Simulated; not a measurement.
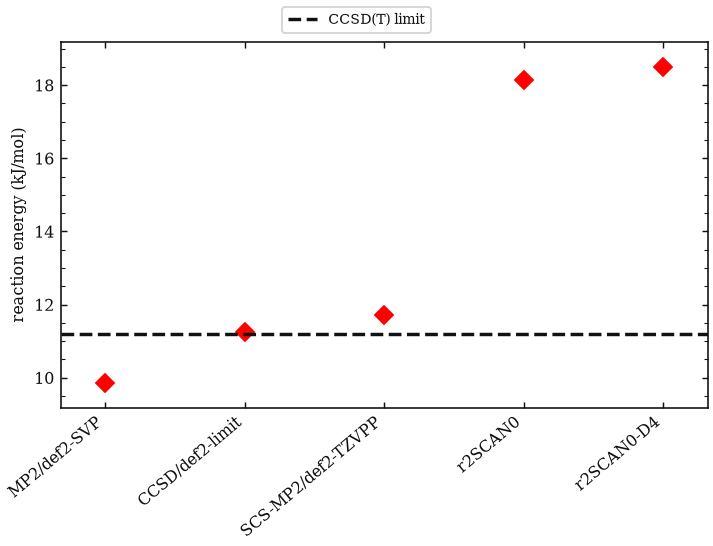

Electronic reaction energy of GaH₂OBr ([OH][GaH][Br]) + CH₆OSSi₂ (O[Si]1(S)C[SiH2]1) → GaH₂SOBr ([OH][Ga]([SH])[Br]) + CH₆OSi₂ (O[SiH]1C[SiH2]1) (SMILES in brackets) at several levels (functionals in def2-TZVPP unless a basis is named), isolated molecules at PBE0-D4 triple-zeta geometries, minima by their frequencies, no zero-point or thermal terms. The line is frozen-core CCSD(T) at the basis limit (MP2 extrapolated from triple and quadruple zeta, plus CCSD(T) less MP2 in a smaller set). No dispersion term is added to r2SCAN0. The distance of MP2/def2-SVP and SCS-MP2/def2-TZVPP to the limit includes basis error. The limit lies 4.3 kJ/mol from CCSD(T)/def2-TZVPP, so the line itself is uncertain by a part of that.

**Which level comes closest to the line (CCSD(T) limit), and which misses most?**

Closest CCSD/def2-limit (11.2 kJ/mol), against 11.2 kJ/mol; farthest r2SCAN0-D4 (18.5 kJ/mol).

**What do zero-point energy and temperature add?**

Zero-point change 2.9 kJ/mol; at 298.15 K and 1 bar the CCSD(T) limit plus thermal terms gives an enthalpy of reaction of 13.8 and a free energy of 13.7 kJ/mol (harmonic PBE0-D4 modes, ideal gas).

Caveats: no scalar relativity up to krypton; outer-core shells are correlated without core-valence functions, which makes the correlated values less sure.
